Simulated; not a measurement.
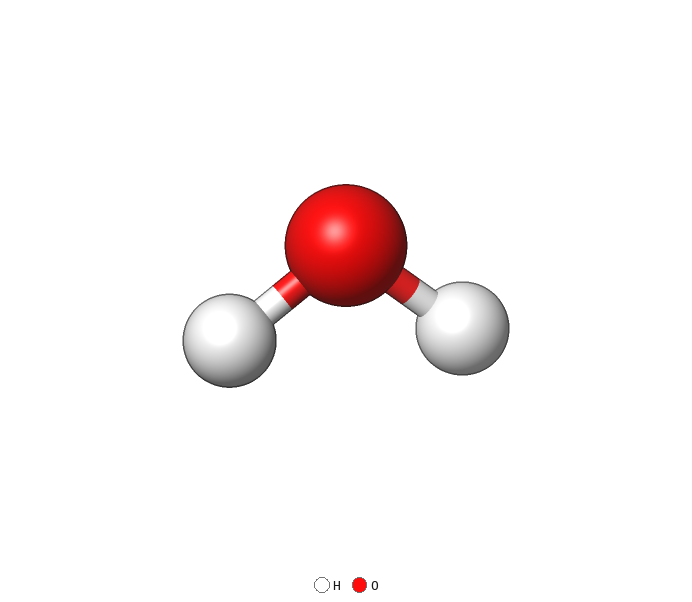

Ball-and-stick drawing of a structure.

The geometry was computed by an optimisation with PBE0-D4/def2-TZVP.

Description:

It has 3 atoms: 2 hydrogen and 1 oxygen (H₂O). The point group is C2v. Coordination: 1 O bent.

The parts below concern this one geometry. Atoms keep their numbers from picture to picture.

### Charges

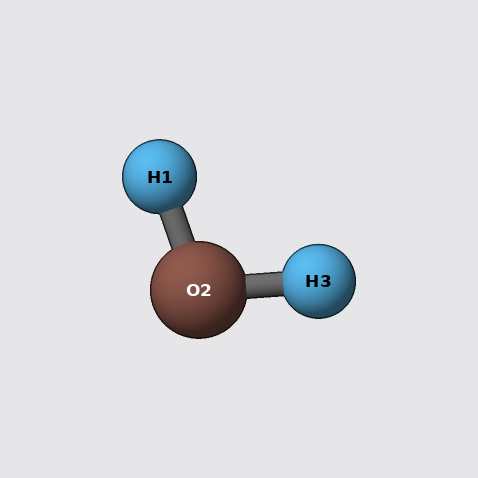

The questions are on Mulliken charges. Method: RKS PBE0-D4/def2-TZVP.

List the Mulliken charges.

```tsv
atom	value (e)
H1	0.32
O2	−0.65
H3	0.32
```

### Dipole moment

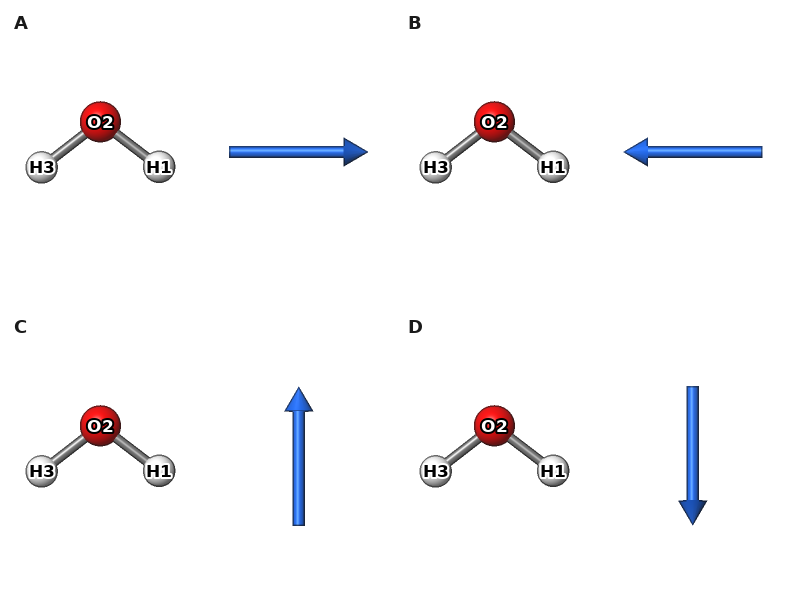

The same molecule four times, each with an arrow. Properties computed with RKS PBE0-D4/def2-TZVP.

Question: Which arrow points along the dipole moment, from the negative to the positive end?

Answer: D. The dipole moment is 2.07 D; it points from the side of O2 to the side of H1, H3 (the outermost atoms at the two ends).

### Vibrations

Harmonic vibrations computed with RKS PBE0-D4/def2-TZVP at a stationary point of the same level.

Question: List the wavenumbers.

Answer: 3 modes: 1623, 3852, 3959 cm⁻¹.

Mulliken values depend strongly on the basis set and can even reverse the polarity of a bond.

Wall time of the runs with 3 atoms in the input: PBE0-D4/def2-TZVP vibrational analysis, 0.65 s; PBE0-D4/def2-TZVP relaxation, 0.7 s. They ran on 4 threads of AMD EPYC 7R13. Launch command: `dft run in.yaml --threads 4 --pin off --events-out ev --progress --plain --max-ram 66560MiB --backend cpu`. The times give a sense of scale, and aren't a controlled comparison. The hosts were shared, so the times are rough. The program was a development build.
